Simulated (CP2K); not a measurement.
# NEXAFS of nitrate monohydrate from linear-response TDDFT, part 2 of 2

Wanted: line positions and strengths at the N K and O K edges of nitrate monohydrate.

CP2K 2026.2; core excitations of nitrate monohydrate by linear-response TDDFT with core-valence separation.

So far. Step 2 (Relaxing the start structure): The optimisation converged. Bond lengths (Å): O1–N2 1.285, N2–O3 1.280, N2–O4 1.262, O–H 0.984. Step 4 (GW2X correction, N K edge): Against PBEh(45%) in aug-cc-pVDZ, the leading line moves by +5.28 eV, to 404.89 eV.

**6. GW2X correction, O K edge**

Level of this step: core excitations by linear-response TDDFT with core-valence separation, all-electron GAPW, PBEh(45%), GW2X correction of the core level (CP2K).

Changed: GW2X switched on. The orbitals of the earlier run with this functional and basis are copied in, so most of the SCF is skipped.

The input, run.inp:

```
&GLOBAL
  PROJECT mol
  RUN_TYPE ENERGY
  PRINT_LEVEL LOW
  PREFERRED_DIAG_LIBRARY SCALAPACK
&END GLOBAL
&FORCE_EVAL
  &DFT
    BASIS_SET_FILE_NAME EMSL_BASIS_SETS
    POTENTIAL_FILE_NAME POTENTIAL
    AUTO_BASIS RI_XAS MEDIUM
    CHARGE -1
    &MGRID
      CUTOFF 300
      REL_CUTOFF 50
      NGRIDS 5
    &END MGRID
    &QS
      METHOD GAPW
    &END QS
    &POISSON
      PERIODIC NONE
      PSOLVER WAVELET
    &END POISSON
    &SCF
      SCF_GUESS RESTART
      EPS_SCF 1.0E-07
      MAX_SCF 60
    &END SCF
    &XC
      &XC_FUNCTIONAL
        &HYB_GGA_XC_PBEH
          _BETA 0.45
        &END HYB_GGA_XC_PBEH
      &END XC_FUNCTIONAL
      &HF
        FRACTION 0.45
        &MEMORY
          MAX_MEMORY 4800
        &END MEMORY
      &END HF
    &END XC
    &XAS_TDP
      &DONOR_STATES
        DEFINE_EXCITED BY_INDEX
        ATOM_LIST 1 3 4 5
        STATE_TYPES 1s 1s 1s 1s
        N_SEARCH 5
        LOCALIZE
      &END DONOR_STATES
      TAMM_DANCOFF T
      N_EXCITED 24
      GRID O 150 200
      &KERNEL
        RI_REGION 3
        &XC_FUNCTIONAL
          &HYB_GGA_XC_PBEH
            _BETA 0.45
          &END HYB_GGA_XC_PBEH
        &END XC_FUNCTIONAL
        &EXACT_EXCHANGE
          FRACTION 0.45
        &END EXACT_EXCHANGE
      &END KERNEL
      &GW2X
      &END GW2X
    &END XAS_TDP
    &LOCALIZE
    &END LOCALIZE
  &END DFT
  &SUBSYS
    &CELL
      ABC 12 12 12
      PERIODIC NONE
    &END CELL
    &TOPOLOGY
      &CENTER_COORDINATES
      &END CENTER_COORDINATES
    &END TOPOLOGY
    &COORD
      O    -0.334759   -1.191492    0.079815
      N     0.821075   -0.767264    0.447622
      O     1.113339    0.475484    0.349278
      O     1.673763   -1.574191    0.911248
      O    -1.385550    1.305285   -0.759627
      H    -1.425743    0.336608   -0.593069
      H    -0.462125    1.415568   -0.435267
    &END COORD
    &KIND O
      BASIS_SET aug-cc-pVDZ
      POTENTIAL ALL
    &END KIND
    &KIND N
      BASIS_SET aug-cc-pVDZ
      POTENTIAL ALL
    &END KIND
    &KIND H
      BASIS_SET aug-cc-pVDZ
      POTENTIAL ALL
    &END KIND
  &END SUBSYS
&END FORCE_EVAL
```

Run with:

```console
> OMP_NUM_THREADS=2 cp2k.psmp -i run.inp -o run.out
```

Numbers of over 12 decimals in the logs are rounded to 6 here.

What it wrote:

```text
 [... SCF ...]
 Total energy:                                              -356.490528
 [...]
  # Start of calculations for donor state of type 1s for atom   3 of kind O
    The following localized MO(s) have been associated with the donor state(s)
    based on the overlap with the components of a minimal STO basis:
                                             Spin   MO index     overlap(sum)
                                                1          1          0.99509
[...]
4                        0.000026
      Final GW2X shift for this donor MO (eV):   5.788738
    Calculations done:
    First singlet XAS excitation energy (eV):                535.341470
    Ionization potentials for XPS (GW2X):                    533.735118
  !===========================================================================!
  !     End of TDDFPT driven X-rays absorption spectroscopy calculations      !
  !===========================================================================!
 ENERGY| Total FORCE_EVAL ( QS ) energy [hartree]           -355.008747
```

It took 23 s on 2 threads of Arm Neoverse V1, shared host; peak memory 1.3 GiB.

The closing ENERGY line (-355.009 Ha) differs from the SCF total energy (-356.491 Ha); it is printed after the GW2X step and isn't used here.

Against PBEh(45%) in aug-cc-pVDZ, the leading lines move by +4.58 eV (O1, to 532.35), +4.59 eV (O3, to 532.35), +4.70 eV (O4, to 532.20) and +5.79 eV (O5, to 537.60).

| atom | GW2X shift (eV) | core ionisation energy (eV) | leading line (eV) | term value (eV) |
| --- | --- | --- | --- | --- |
| O1 | 4.58 | 533.04 | 532.35 | 0.69 |
| O3 | 4.58 | 533.06 | 532.35 | 0.71 |
| O4 | 4.70 | 533.16 | 532.20 | 0.96 |
| O5 | 5.79 | 533.74 | 537.60 | -3.86 |

**7. Another basis, N K edge**

Changed: basis from aug-cc-pVDZ to 6-311G**.

The input, run.inp:

```
&GLOBAL
  PROJECT mol
  RUN_TYPE ENERGY
  PRINT_LEVEL LOW
  PREFERRED_DIAG_LIBRARY SCALAPACK
&END GLOBAL
&FORCE_EVAL
  &DFT
    BASIS_SET_FILE_NAME EMSL_BASIS_SETS
    POTENTIAL_FILE_NAME POTENTIAL
    AUTO_BASIS RI_XAS MEDIUM
    CHARGE -1
    &MGRID
      CUTOFF 300
      REL_CUTOFF 50
      NGRIDS 5
    &END MGRID
    &QS
      METHOD GAPW
    &END QS
    &POISSON
      PERIODIC NONE
      PSOLVER WAVELET
    &END POISSON
    &SCF
      SCF_GUESS ATOMIC
      EPS_SCF 1.0E-07
      MAX_SCF 60
    &END SCF
    &XC
      &XC_FUNCTIONAL
        &HYB_GGA_XC_PBEH
          _BETA 0.45
        &END HYB_GGA_XC_PBEH
      &END XC_FUNCTIONAL
      &HF
        FRACTION 0.45
        &MEMORY
          MAX_MEMORY 4800
        &END MEMORY
      &END HF
    &END XC
    &XAS_TDP
      &DONOR_STATES
        DEFINE_EXCITED BY_INDEX
        ATOM_LIST 2
        STATE_TYPES 1s
        N_SEARCH 5
        LOCALIZE
      &END DONOR_STATES
      TAMM_DANCOFF T
      N_EXCITED 24
      GRID N 150 200
      &KERNEL
        RI_REGION 3
        &XC_FUNCTIONAL
          &HYB_GGA_XC_PBEH
            _BETA 0.45
          &END HYB_GGA_XC_PBEH
        &END XC_FUNCTIONAL
        &EXACT_EXCHANGE
          FRACTION 0.45
        &END EXACT_EXCHANGE
      &END KERNEL
    &END XAS_TDP
    &LOCALIZE
    &END LOCALIZE
  &END DFT
  &SUBSYS
    &CELL
      ABC 12 12 12
      PERIODIC NONE
    &END CELL
    &TOPOLOGY
      &CENTER_COORDINATES
      &END CENTER_COORDINATES
    &END TOPOLOGY
    &COORD
      O    -0.334759   -1.191492    0.079815
      N     0.821075   -0.767264    0.447622
      O     1.113339    0.475484    0.349278
      O     1.673763   -1.574191    0.911248
      O    -1.385550    1.305285   -0.759627
      H    -1.425743    0.336608   -0.593069
      H    -0.462125    1.415568   -0.435267
    &END COORD
    &KIND O
      BASIS_SET 6-311G**
      POTENTIAL ALL
    &END KIND
    &KIND N
      BASIS_SET 6-311G**
      POTENTIAL ALL
    &END KIND
    &KIND H
      BASIS_SET 6-311G**
      POTENTIAL ALL
    &END KIND
  &END SUBSYS
&END FORCE_EVAL
```

What it wrote:

```text
 [... SCF ...]
 Total energy:                                              -356.507643
 [...]
  # Start of calculations for donor state of type 1s for atom   2 of kind N
    The following localized MO(s) have been associated with the donor state(s)
    based on the overlap with the components of a minimal STO basis:
                                             Spin   MO index     overlap(sum)
                                                1          5          0.99941
    The next best overlap for spin 1 is 0.00000 for MO with index    1
    Mulliken population analysis retricted to the associated MO(s) yields:
                                                  Spin  MO index     charge
                                                     1         5      1.000
    Calculations done:
    First singlet XAS excitation energy (eV):                399.334280
  !===========================================================================!
  !     End of TDDFPT driven X-rays absorption spectroscopy calculations      !
  !===========================================================================!
 ENERGY| Total FORCE_EVAL ( QS ) energy [hartree]           -356.507643
```

Run time: 29 s. Hardware: 2 threads; peak memory 1.1 GiB; 46 s of CPU time.

Against PBEh(45%) in aug-cc-pVDZ, the leading line moves by -0.28 eV, to 399.33 eV. The next line of N2 over the strength cut lies 7.63 eV higher, against 6.31.

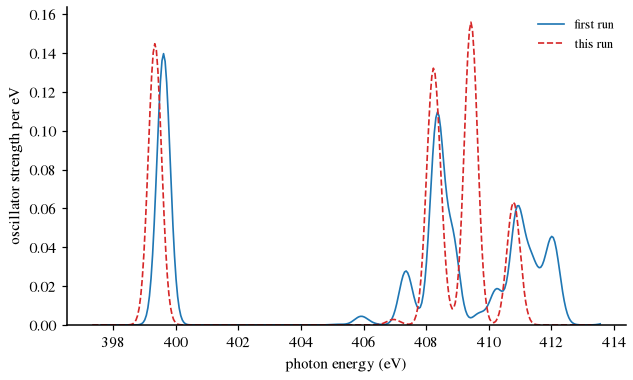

This run beside the first.

**8. Another basis, O K edge**

Changed: basis from aug-cc-pVDZ to 6-311G**. The orbitals of the earlier run with this functional and basis are copied in, so most of the SCF is skipped.

The input, run.inp:

```
&GLOBAL
  PROJECT mol
  RUN_TYPE ENERGY
  PRINT_LEVEL LOW
  PREFERRED_DIAG_LIBRARY SCALAPACK
&END GLOBAL
&FORCE_EVAL
  &DFT
    BASIS_SET_FILE_NAME EMSL_BASIS_SETS
    POTENTIAL_FILE_NAME POTENTIAL
    AUTO_BASIS RI_XAS MEDIUM
    CHARGE -1
    &MGRID
      CUTOFF 300
      REL_CUTOFF 50
      NGRIDS 5
    &END MGRID
    &QS
      METHOD GAPW
    &END QS
    &POISSON
      PERIODIC NONE
      PSOLVER WAVELET
    &END POISSON
    &SCF
      SCF_GUESS RESTART
      EPS_SCF 1.0E-07
      MAX_SCF 60
    &END SCF
    &XC
      &XC_FUNCTIONAL
        &HYB_GGA_XC_PBEH
          _BETA 0.45
        &END HYB_GGA_XC_PBEH
      &END XC_FUNCTIONAL
      &HF
        FRACTION 0.45
        &MEMORY
          MAX_MEMORY 4800
        &END MEMORY
      &END HF
    &END XC
    &XAS_TDP
      &DONOR_STATES
        DEFINE_EXCITED BY_INDEX
        ATOM_LIST 1 3 4 5
        STATE_TYPES 1s 1s 1s 1s
        N_SEARCH 5
        LOCALIZE
      &END DONOR_STATES
      TAMM_DANCOFF T
      N_EXCITED 24
      GRID O 150 200
      &KERNEL
        RI_REGION 3
        &XC_FUNCTIONAL
          &HYB_GGA_XC_PBEH
            _BETA 0.45
          &END HYB_GGA_XC_PBEH
        &END XC_FUNCTIONAL
        &EXACT_EXCHANGE
          FRACTION 0.45
        &END EXACT_EXCHANGE
      &END KERNEL
    &END XAS_TDP
    &LOCALIZE
    &END LOCALIZE
  &END DFT
  &SUBSYS
    &CELL
      ABC 12 12 12
      PERIODIC NONE
    &END CELL
    &TOPOLOGY
      &CENTER_COORDINATES
      &END CENTER_COORDINATES
    &END TOPOLOGY
    &COORD
      O    -0.334759   -1.191492    0.079815
      N     0.821075   -0.767264    0.447622
      O     1.113339    0.475484    0.349278
      O     1.673763   -1.574191    0.911248
      O    -1.385550    1.305285   -0.759627
      H    -1.425743    0.336608   -0.593069
      H    -0.462125    1.415568   -0.435267
    &END COORD
    &KIND O
      BASIS_SET 6-311G**
      POTENTIAL ALL
    &END KIND
    &KIND N
      BASIS_SET 6-311G**
      POTENTIAL ALL
    &END KIND
    &KIND H
      BASIS_SET 6-311G**
      POTENTIAL ALL
    &END KIND
  &END SUBSYS
&END FORCE_EVAL
```

What it wrote:

```text
 [... SCF ...]
 Total energy:                                              -356.507643
 [...]
  # Start of calculations for donor state of type 1s for atom   3 of kind O
    The following localized MO(s) have been associated with the donor state(s)
    based on the overlap with the components of a minimal STO basis:
                                             Spin   MO index     overlap(sum)
                                                1          1          0.99912
[...]
Mulliken population analysis retricted to the associated MO(s) yields:
                                                  Spin  MO index     charge
                                                     1         4      1.000
    Calculations done:
    First singlet XAS excitation energy (eV):                529.862866
  !===========================================================================!
  !     End of TDDFPT driven X-rays absorption spectroscopy calculations      !
  !===========================================================================!
 ENERGY| Total FORCE_EVAL ( QS ) energy [hartree]           -356.507643
```

It took 14 s on 2 threads; peak memory 1.1 GiB; 22 s of CPU time.

Against PBEh(45%) in aug-cc-pVDZ, the leading lines move by -0.61 eV (O1, to 527.16), -0.61 eV (O3, to 527.15) and -0.68 eV (O4, to 526.82); the strength of O1's goes from 0.0258 to 0.0269. For O5 the rule picks another line of the list in the two runs, so no shift is given. The next line of O1 over the strength cut lies 4.37 eV higher, against 3.64.

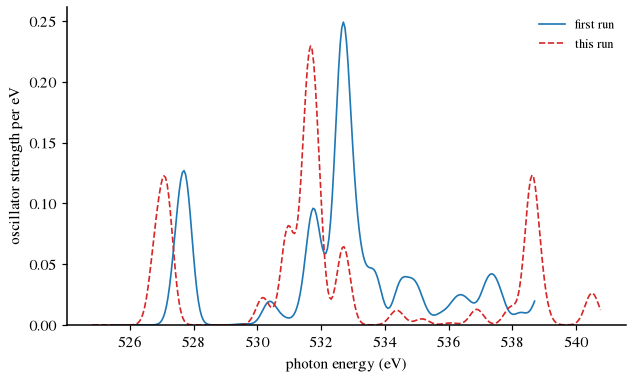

This run beside the first.

**9. The N K edge level by level**

| level | exact exchange (%) | N2 (eV) |
| --- | --- | --- |
| PBEh(45%) | 45 | 399.61 |
| PBEh(45%) + GW2X | 45 | 404.89 |

Leading lines.

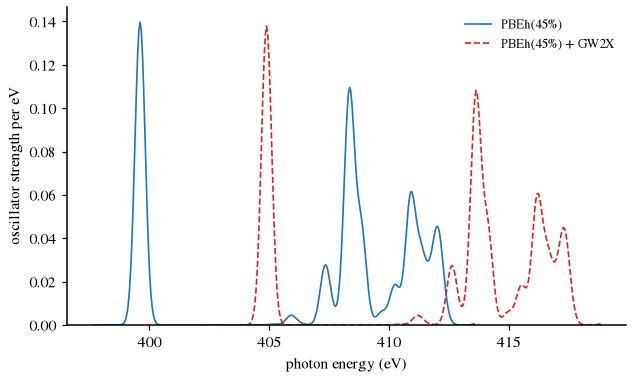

The spectrum at each level.

**10. The O K edge level by level**

| level | exact exchange (%) | O1 (eV) | O3 (eV) | O4 (eV) | O5 (eV) |
| --- | --- | --- | --- | --- | --- |
| PBEh(45%) | 45 | 527.77 | 527.76 | 527.50 | 531.81* |
| PBEh(45%) + GW2X | 45 | 532.35 | 532.35 | 532.20 | 537.60* |

Leading lines; a star marks one with a weaker line over the strength cut below it.

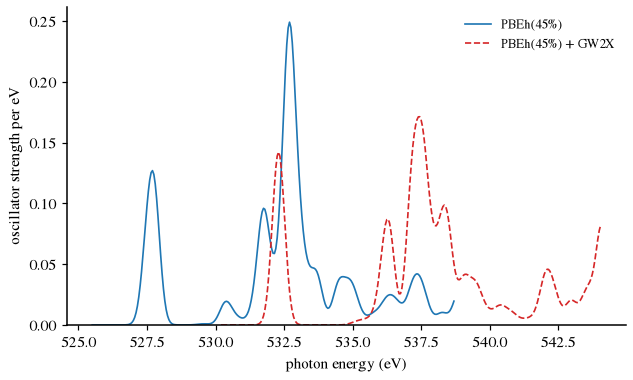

The spectrum at each level.

**11. Results**

```yaml
n_1s_ionisation_energy_pbeh_45_gw2x: N2 408.20 eV
o_1s_ionisation_energy_pbeh_45_gw2x: O1 533.04, O3 533.06, O4 533.16 and O5 533.74 eV
n_k_edge_leading_lines_pbeh_45_gw2x: N2 404.89 eV
o_k_edge_leading_lines_pbeh_45_gw2x: O1 532.35 eV, O3 532.35 eV, O4 532.20 eV and O5 537.60 eV
```

What this shows: At PBEh(45%) + GW2X the leading lines run from O4 (bonded to N) to O5 (bonded to 2 H, gives 2 H bonds) over 5.40 eV. Lines are vertical, at one geometry, with no vibrational structure. GW2X ionisation energies and lines can be off by 1 to 2 eV either way, and a good line position may hide errors that cancel. These values hold no scalar relativity, about 0.2 eV for N 1s. Rydberg lines, and the discretised continuum above threshold, depend on the basis and the box. This is one low-energy arrangement of the cluster, relaxed without a dispersion correction; others exist. The ion (charge -1) is isolated, with no counter-ion or solvent. In an isolated anion many lines lie above the ionisation threshold and are held only by the finite basis.

[Banner, clock and machine lines of the logs are left out without a mark of their own.]

[Logs are printed without paths, hosts, clocks, repeated set-up lines and the standing remarks that a program may print on its own settings, such as how far it seeks lower states.]

[Hosts, paths, dates, database ids (printed as entryN), source tags and the programs' standing remarks are cut or masked in the printed files.]
